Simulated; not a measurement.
## Phonon calculation, with input and output: SbAs

The run: phonon calculation of SbAs (F-43m, 2 atoms in the cell). Method and program: DFT PBE, scalar-relativistic, plane waves, PAW.

The run did not end well. It belongs to a series of runs on one base structure; here: zone-centre phonons and field response at this volume. Figures and captions count atoms from 1; the log counts them from 0 in places.

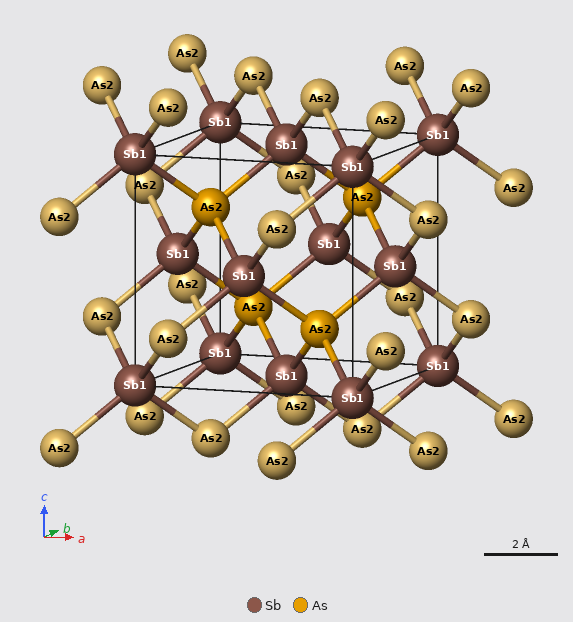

Fig. 1: The structure (ball-and-stick view of the cell 4 times as large as that of the calculation, set on its symmetry axes, seen slightly off an axis; neighbours outside the cell are drawn fainter; atoms are numbered from 1 in the order of the input). An atom can appear more than once, as a periodic image.

**The input**
```yaml
crystal:
  lattice:
    - [0.0, 3.215, 3.215]
    - [3.215, 0.0, 3.215]
    - [3.215, 3.215, 0.0]
  atoms:
    - { symbol: Sb, position: [0.0, 0.0, 0.0] }
    - { symbol: As, position: [0.25, 0.25, 0.25] }
basis:
  ecutwfc: 420
kpoints:
  mp_grid: { grid: [12, 12, 12] }
hamiltonian:
  xc: pbe
scf:
  occupations: { method: fermi_dirac, width: 0.15 }
output:
  eigenvalues: true
phonons:
  method: dfpt
  eigenvectors: true
```

Command:
```bash
dft run input.yaml --threads 1 --pin off --max-ram 1228MiB --backend cpu --events-out ev --progress --plain --runs-dir out
```

**What the program printed**
```
zone centre: on kpoints.mp_grid the ground state, and the responses unless they are solved on pairs of k-points, stand on 163 of the mesh's 1728 k-points, reduced under 8 symmetry operations, with k and −k counted as one. Each operation leaves every solved displacement unchanged or reverses it
Engine: dft, aarch64-unknown-linux-gnu
Pseudopotentials: kind: paw
Pseudopotential: Sb, paw, valence charge 15, recommended cutoff 420 eV (normal), Sb.paw
Pseudopotential: As, paw, valence charge 15, recommended cutoff 420 eV (normal), As.paw
Functional definition: PBE
  parameter kappa = 0.804
  parameter beta = 0.06672455060314922
  exchange = pbe_x(kappa = kappa, mu = beta*pi^2/3)
  correlation = pbe_c(beta = beta)
Crystal: 2 atoms, lattice volume = 66.462 Å³
Basis set: ecut = 420 eV, 1291 PW (Γ), exchange–correlation on 64×64×64 points (8 copies of the dense FFT grid, shifted against one another)
Bands: 19, of which v1, the nominal top of the filled ones, is band 15 counted from 1 (14 counted from 0)
Symmetry: 24 space group operations
k-points: 163 of 1728 (irreducible under 8 space group operations, time reversal used)
Non-local potential: Sb, projectors of the file, l = 0: 2, l = 1: 2, l = 2: 2, l = 3: 2
Non-local potential: As, projectors of the file, l = 0: 2, l = 1: 2, l = 2: 3, l = 3: 1
PAW form: soft (Blöchl's): semilocal exchange-correlation on the pseudo side does not see the compensation charge
PAW one-centre angular grid: Sb, 590 points (default); XC on 64 Gauss nodes
PAW one-centre angular grid: As, 590 points (default); XC on 64 Gauss nodes
Initial density: superposition of atomic densities (neutral atoms: chi_scale 0, normalization atom), corrected by the library's trained network
Initial wavefunctions: pseudopotential atomic-orbital guess
Functional: x = pbe(κ = 0.804, μ = 0.2195149727645171), c = pbe(β = 0.06672455060314922)
SCF iter   1: F=—  HF=-11340.060480 eV  |F-HF|=—  |Δ(HF+E_count)|=         —  Δρ=8.76e-4  dr2=4.18e-4  ethr=1.77e-3  ⟨swp⟩=5.4  Hψ=15088  notcnv=0
preconditioner: auto → Kerker (q_TF=auto, 2.390 Å⁻¹)  [metal: Δε(μ)=0.011 eV  Ē_g=8.774 eV  σ=0.150 eV  W_gap=0.02  n_scr=14 (ndim 8)  ℏωp=14.4 eV  f_vac=0.109  D(μ)=0.97/eV (n_scr^D=0)]
SCF iter   2: F=—  HF=-11340.060050 eV  |F-HF|=—  |Δ(HF+E_count)|=   4.30e-4  Δρ=4.99e-4  dr2=1.06e-4  ethr=1.39e-6  ⟨swp⟩=2.2  Hψ=6933  notcnv=0
SCF iter   3: F=—  HF=-11340.060244 eV  |F-HF|=—  |Δ(HF+E_count)|=   1.94e-4  Δρ=2.40e-4  dr2=3.23e-5  ethr=3.53e-7  ⟨swp⟩=2.0  Hψ=5569  notcnv=0
SCF iter   4: F=—  HF=-11340.060313 eV  |F-HF|=—  |Δ(HF+E_count)|=   6.85e-5  Δρ=8.90e-5  dr2=7.32e-6  ethr=1.08e-7  ⟨swp⟩=3.0  Hψ=5822  notcnv=0
SCF iter   5: F=—  HF=-11340.060317 eV  |F-HF|=—  |Δ(HF+E_count)|=   4.59e-6  Δρ=4.77e-5  dr2=1.95e-6  ethr=2.44e-8  ⟨swp⟩=2.6  Hψ=5144  notcnv=0
SCF iter   6: F=—  HF=-11340.060317 eV  |F-HF|=—  |Δ(HF+E_count)|=   1.23e-7  Δρ=1.35e-5  dr2=2.18e-7  ethr=6.51e-9  ⟨swp⟩=2.0  Hψ=5595  notcnv=0
SCF iter   7: F=—  HF=-11340.060318 eV  |F-HF|=—  |Δ(HF+E_count)|=   2.89e-7  Δρ=7.00e-6  dr2=2.86e-8  ethr=7.26e-10  ⟨swp⟩=3.0  Hψ=5875  notcnv=0
SCF iter   8: F=—  HF=-11340.060318 eV  |F-HF|=—  |Δ(HF+E_count)|=   6.02e-8  Δρ=1.67e-6  dr2=1.41e-9  ethr=9.52e-11  ⟨swp⟩=2.4  Hψ=4477  notcnv=0
SCF iter   9: F=—  HF=-11340.060318 eV  |F-HF|=—  |Δ(HF+E_count)|=   1.41e-9  Δρ=3.50e-7  dr2=1.24e-10  ethr=4.71e-12  ⟨swp⟩=2.0  Hψ=5668  notcnv=0
SCF iter  10: F=—  HF=-11340.060318 eV  |F-HF|=—  |Δ(HF+E_count)|=  1.15e-10  Δρ=1.14e-7  dr2=1.87e-11  ethr=1.00e-12  ⟨swp⟩=3.0  Hψ=5863  notcnv=0
SCF iter  11: F=-11340.060318 eV  HF=-11340.060318 eV  |F-HF|=5.46e-12  |Δ(HF+E_count)|=  2.36e-11  Δρ=2.96e-8  dr2=7.76e-13  ethr=1.00e-12  ⟨swp⟩=6.0  Hψ=12454  notcnv=0
SCF 1 converged in 11 iterations: F = -11340.060318 eV  dr2 = 7.76e-13
  greatest PAW one-centre occupation: 0.999 electrons in one spin orbital (limit 2), on the As atom at site 1 (counted from 0), in its partial waves of l = 2
```

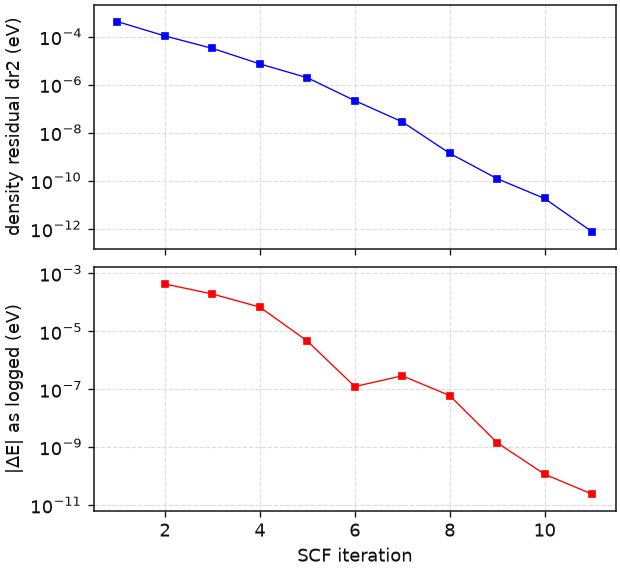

Fig. 2: Convergence of the self-consistent field: density residual dr2 and size of the energy change against the SCF iteration. The run ended after 11 iterations.

```
DFPT response loops at Γ: preconditioner auto → Kerker (q_TF=auto, 2.390 Å⁻¹) (partly filled bands, converged f_vac=0.112); β = 1.00, the filter's whole step (`scf.mixing.beta` (0.50) is not read by the response loops under this deck's `scf.mixing.preconditioner`; to damp them name `kerker` or `kerker_dos`, under which they read `scf.mixing.beta`, and type it under 1.00, their step now; both keys bind the ground state too); Broyden in place of MSR1
```

**Outcome**

- outcome: stopped at the time limit
- space group (tolerance 0.01 Å): F-43m (216)
- hardware: 1 thread of Arm Neoverse V2, 128 GiB of memory available, shared host
- wall time: 65 s
- peak memory: 0.8 GiB

**What went wrong**

The run was cut off by its time limit, so the output is incomplete. Results for this metal are sensitive to the k-point mesh.
